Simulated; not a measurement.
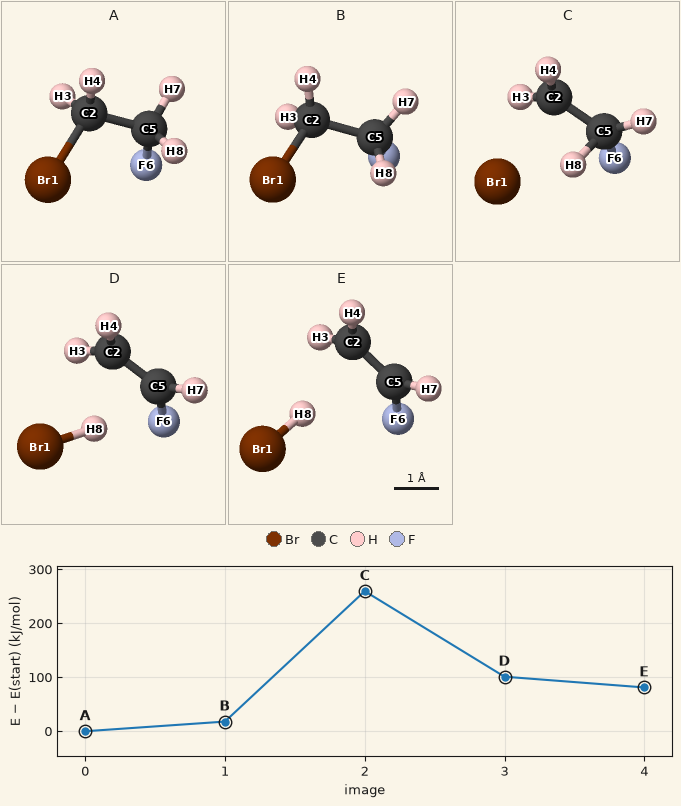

NEB run on C2H4BrF. Images are numbered from 0 (start) to 4 (end). Frames A to E are images 0, 1, 2, 3, 4. The picture is a ball-and-stick view, seen at a tilt.

All numbers below come from an electronic-structure code, RKS PBE0-D4/def2-SVP. Settings: 3 movable images; climbing image.

Describe the mechanism and the energy profile.

Answer. Breaking: Br1–C2 (1.94 → 2.71 at the top → 3.73 Å), C5–H8 (1.09 → 1.28 at the top → 2.55 Å). Forming: Br1–H8 (3.00 → 1.93 at the top → 1.43 Å). Forward barrier 259.7 kJ/mol, backward barrier 178.5 kJ/mol, with image 2 at the top; the reaction energy is +81.2 kJ/mol. The band converged in 15 iterations. The largest component of the band force went from 3.6 to 0.017 eV/Å. The climbing image converged on the top of the path. Its curvatures weren't checked. The largest force component is 0.58 eV/Å at the start and 0.76 eV/Å at the end; unless such forces sit on atoms held in place, that end is no minimum, and the barrier measured from it can be far off.

Cost: 79 s on 4 threads of Arm Neoverse V1 (shared host).
